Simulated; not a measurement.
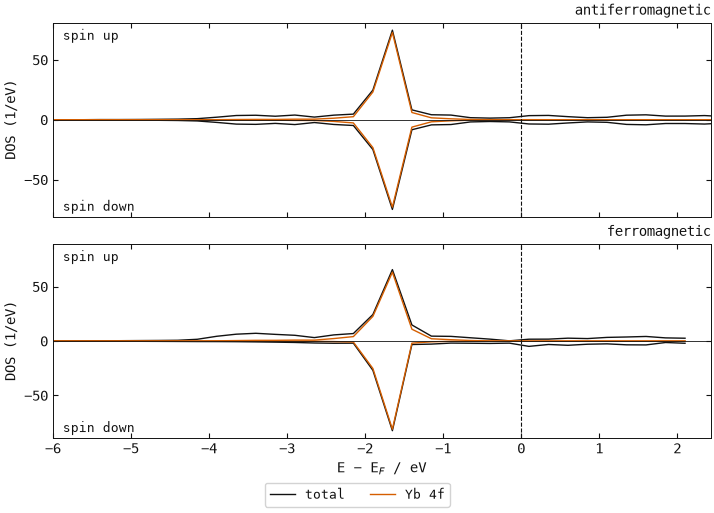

Spin-resolved densities of states of LiYb$_{2}$V, space group R-3m (No. 166), 8 atoms in the cell, a structure borrowed from another compound, in two magnetic states on the same cell (spin down negative; each from its own Fermi level). Level of theory: DFT with PBE, PAW plane waves, Ueff = 6.57 eV on V d; Ueff = 4.94 eV on Yb f, spin-polarised, 6×6×3 k mesh, 420 eV cutoff, Fermi-Dirac smearing of 0.1 eV.

> How does the magnetic order change the electronic structure?

Antiferromagnetic: net moment 0.0 μB, local moments 9.0 μB in all, metal; ferromagnetic: net moment 8.2 μB, local moments 9.3 μB in all, metal.

> Which of these states is lowest in energy?

The ferromagnetic one; the antiferromagnetic state lies 11 meV an atom higher. Other orders weren't compared here.

The structure was built from a prototype or by substitution, so it need not be a known phase. The atoms aren't at rest in this cell (largest force 1.3 eV/Å), so the relaxed material can differ. Spin-orbit coupling is left out, which matters for Yb.

Of two timed runs behind this (inputs of 8 atoms), the shorter took 6.2 min of wall time and the longer 7 min, on one thread (processor not recorded). The program was a development build.
